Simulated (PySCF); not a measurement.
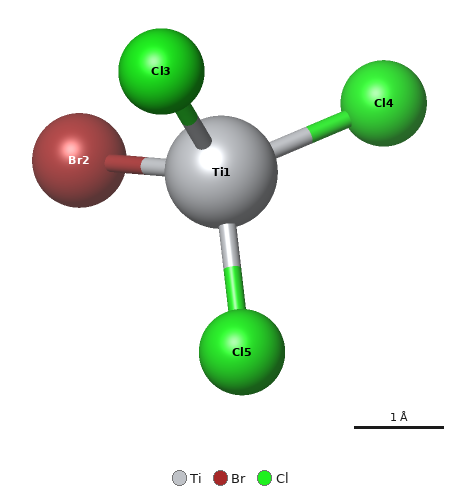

*The structure as given in the input (ball-and-stick view, seen at a tilt; atoms are numbered from 1 in the order of the input). Sticks mark near contacts.*

**Geometry relaxation of TiBrCl$_{3}$**

The run: geometry relaxation of TiBrCl$_{3}$. Method and program: BP86-D3(BJ)/def2-SVP geometry optimisation, gas phase (PySCF 2.14.0).

Output:
```
step   0  E = -4804.19131023  max force = 0.024430
step   1  E = -4804.19456762  max force = 0.009329
step   2  E = -4804.19547094  max force = 0.001730
step   3  E = -4804.19553917  max force = 0.001334
step   4  E = -4804.19525242  max force = 0.004488
step   5  E = -4804.19549864  max force = 0.002454
step   6  E = -4804.19555462  max force = 0.001392
step   7  E = -4804.19559096  max force = 0.000146
step   8  E = -4804.19559239  max force = 0.000176
optimisation converged
```

Trajectory as extended XYZ (Å, eV, eV/Å), 9 frames, from step=0 to step=8:
```
5
Properties=species:S:1:pos:R:3:forces:R:3 step=0 energy=-130728.70426
Ti    0.0035    0.0012   -0.0669    0.0231   0.0031   1.2562
Br    0.0038   -0.0021    2.2681    0.0160  -0.0005   0.1076
Cl    2.0006    0.0026   -0.7459    1.1225  -0.0005  -0.4241
Cl   -0.9955    1.7318   -0.7430   -0.5806   1.0496  -0.4663
Cl   -0.9952   -1.7278   -0.7468   -0.5811  -1.0518  -0.4735
5
Properties=species:S:1:pos:R:3:forces:R:3 step=1 energy=-130728.79290
Ti   -0.0069    0.0018   -0.0259    0.0154  -0.0026  -0.3953
Br    0.0103   -0.0054    2.3142   -0.0071  -0.0011  -0.1406
Cl    2.0631    0.0029   -0.7681   -0.4797  -0.0004   0.2102
Cl   -1.0276    1.8054   -0.7783    0.2347  -0.4100   0.1630
Cl   -1.0265   -1.7986   -0.7872    0.2368   0.4141   0.1627
5
Properties=species:S:1:pos:R:3:forces:R:3 step=2 energy=-130728.81748
Ti   -0.0036    0.0022   -0.0320   -0.0334  -0.0046  -0.0809
Br   -0.0326   -0.0101    2.3007   -0.0158  -0.0024   0.0047
Cl    2.0551    0.0038   -0.7239   -0.0598  -0.0001   0.0379
Cl   -1.0034    1.7851   -0.7869    0.0530  -0.0818   0.0204
Cl   -1.0020   -1.7750   -0.8015    0.0560   0.0889   0.0179
5
Properties=species:S:1:pos:R:3:forces:R:3 step=3 energy=-130728.81933
Ti    0.0034    0.0035   -0.0309   -0.0519  -0.0075   0.0329
Br   -0.1223   -0.0226    2.2988   -0.0145  -0.0057   0.0068
Cl    2.0754    0.0060   -0.6608    0.0686   0.0002   0.0015
Cl   -0.9717    1.7794   -0.8102   -0.0024   0.0136  -0.0198
Cl   -0.9698   -1.7596   -0.8396    0.0002  -0.0006  -0.0214
5
Properties=species:S:1:pos:R:3:forces:R:3 step=4 energy=-130728.81153
Ti    0.0250    0.0094   -0.0226   -0.0659  -0.0145   0.1248
Br   -0.4097   -0.0789    2.2676    0.0558   0.0017   0.0247
Cl    2.1450    0.0117   -0.4465    0.2308   0.0068   0.0187
Cl   -0.8712    1.7773   -0.8758   -0.1001   0.1704  -0.0882
Cl   -0.8697   -1.7105   -0.9643   -0.1206  -0.1644  -0.0799
5
Properties=species:S:1:pos:R:3:forces:R:3 step=5 energy=-130728.81823
Ti    0.0129    0.0063   -0.0268   -0.0369  -0.0081   0.0772
Br   -0.2651   -0.0523    2.2889    0.0269  -0.0092   0.0008
Cl    2.1132    0.0089   -0.5538    0.1262   0.0027   0.0062
Cl   -0.9229    1.7780   -0.8454   -0.0549   0.0826  -0.0442
Cl   -0.9226   -1.7340   -0.9055   -0.0613  -0.0681  -0.0399
5
Properties=species:S:1:pos:R:3:forces:R:3 step=6 energy=-130728.81975
Ti    0.0114    0.0063   -0.0286   -0.0159  -0.0026   0.0471
Br   -0.2572   -0.0536    2.2880    0.0121  -0.0073  -0.0060
Cl    2.1175    0.0100   -0.5456    0.0716   0.0011   0.0072
Cl   -0.9275    1.7787   -0.8491   -0.0315   0.0479  -0.0239
Cl   -0.9285   -1.7345   -0.9073   -0.0363  -0.0391  -0.0244
5
Properties=species:S:1:pos:R:3:forces:R:3 step=7 energy=-130728.82074
Ti    0.0107    0.0066   -0.0318   -0.0033  -0.0003  -0.0007
Br   -0.2489   -0.0553    2.2846   -0.0075  -0.0051  -0.0019
Cl    2.1251    0.0109   -0.5319    0.0041   0.0000   0.0051
Cl   -0.9344    1.7795   -0.8539    0.0041   0.0024   0.0011
Cl   -0.9368   -1.7347   -0.9098    0.0026   0.0030  -0.0036
5
Properties=species:S:1:pos:R:3:forces:R:3 step=8 energy=-130728.82078
Ti    0.0103    0.0065   -0.0321    0.0033   0.0012   0.0000
Br   -0.2480   -0.0550    2.2844   -0.0090  -0.0054  -0.0013
Cl    2.1249    0.0108   -0.5316    0.0009  -0.0001   0.0050
Cl   -0.9346    1.7797   -0.8538    0.0035   0.0023   0.0006
Cl   -0.9369   -1.7350   -0.9098    0.0014   0.0019  -0.0043
```

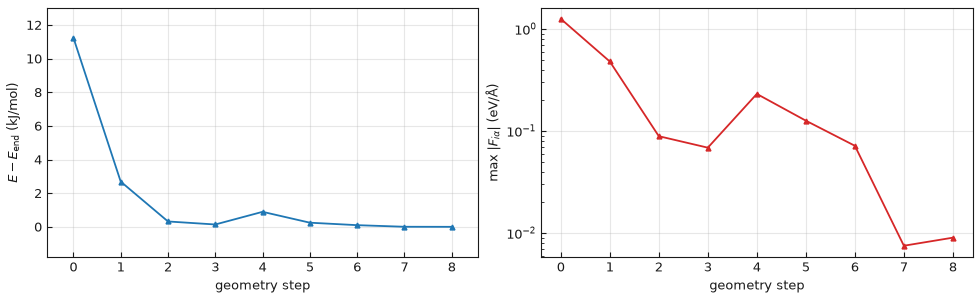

*Progress of the relaxation, step by step (steps are counted from 0).*

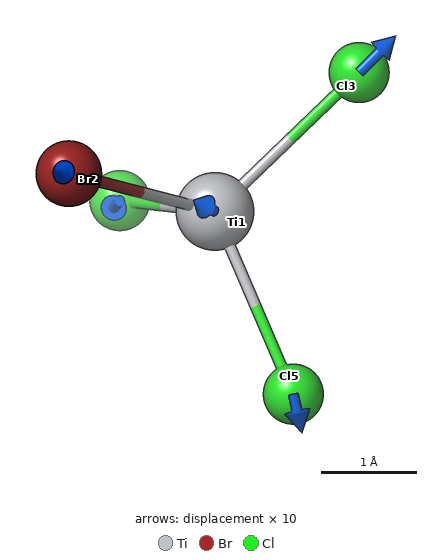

*The starting structure with the displacements as blue arrows, magnified 10 times (ball-and-stick view, seen at a tilt). The two geometries are laid on each other by the best rigid fit.*

The energy falls by 11.2 kJ/mol in 8 geometry steps. Largest force component: 1.3 eV/Å at the start, 0.009 eV/Å at the end. Cl3 moves most after the best rigid fit: 0.056 Å. Largest moves by element: Cl 0.056 Å, Ti 0.036 Å, Br 0.034 Å. Among the contacts that change: Ti1–Cl3 2.109 → 2.173 Å. (Atoms are counted from 1 in the order of the input.)

This output came from the following input.

Input:
```
{"job": {"xc": "BP86", "basis": "def2-SVP", "d3": "d3bj", "grid": 1, "kind": "geom"}, "charge": 0, "multiplicity": 1}
Ti     0.003462     0.001179    -0.066863
Br     0.003830    -0.002111     2.268101
Cl     2.000634     0.002596    -0.745881
Cl    -0.995472     1.731807    -0.742964
Cl    -0.995211    -1.727756    -0.746764
```

The first line tells a small driver script what to run in PySCF; the rest is the geometry in Å.

Launched with:
```bash
OMP_NUM_THREADS=1 python <driver script> task.json out
```

Results in brief:

```tsv
quantity	value
outcome	converged
total energy	−4804.195592 hartree
dipole moment	0.16 D
point group	C3v
hardware	1 CPU thread, shared host
wall time	49 s
peak memory	0.39 GiB
```

Hardware used: one thread of Intel Xeon 6975P-C. The machine was shared with other jobs.
